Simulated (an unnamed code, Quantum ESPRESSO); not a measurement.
# BaHfO3(001), BaO on both faces: the 4πα/A, ions held at a withheld member of a series

How the rows were computed: Quantum ESPRESSO 7.5, PBE, GBRV ultrasoft. Free-standing symmetric slabs with 16 Å of vacuum in the starting cell; all atoms relax without a field to tight forces. A sawtooth field of 0.1 V/Å with dipole correction is then applied with the ions held (f1) and with the ions free (r1). Fixed occupations. The slabs take the lattice constants of the bulk relaxed by the same program. The series steps the number of cells.

| number of cells | 4πα/A, ions held (Å) |
| --- | --- |
| 1 cells | 6.015 |
| 2 cells | 9.125 |
| 3 cells | 12.401 |
| 5 cells | 18.982 |

To predict: What is the 4πα/A, ions held at 4 cells?

**Fit.** The rows at 3 cells and 5 cells give a slope of (18.982 − (12.401))/(5 − (3)) = 3.29, so a straight line gives 15.691 Å. A parabola through these and the row at 2 cells gives 15.687 Å.

**The withheld run.** 15.702 Å. The line misses by −0.011 and the parabola by −0.015 Å. Both misses are under 5 % of the step from the nearer row.

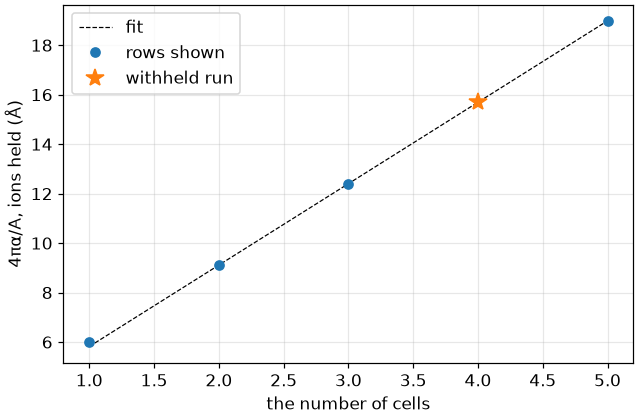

The rows shown, the fit and the withheld run.

**Limits.** Surface layers answer otherwise than the interior, so permittivities come from the slope against thickness; semilocal gaps overscreen; 1×1 cells forbid distortions that need a larger cell.

Measured cost of this study's runs, whether or not they are used above (PBE, 7 to 27 atoms), all on 8 MPI ranks of Arm Neoverse V2, shared host:

| program | run | k-mesh | cutoff | runs | wall time |
| --- | --- | --- | --- | --- | --- |
| Quantum ESPRESSO's pw.x | relaxation of atoms | 4×4×1 | 40 Ry | 10 | 79 s to 31 min each |
| Quantum ESPRESSO's pw.x | SCF | 4×4×1 | 40 Ry | 10 | 14 s to 8.2 min each |
| Quantum ESPRESSO's pp.x | post-processing | – | – | 15 | 1.2 to 1.4 s each |

Each time is that of one step. Some steps read the files of earlier runs, which need not all be listed here.
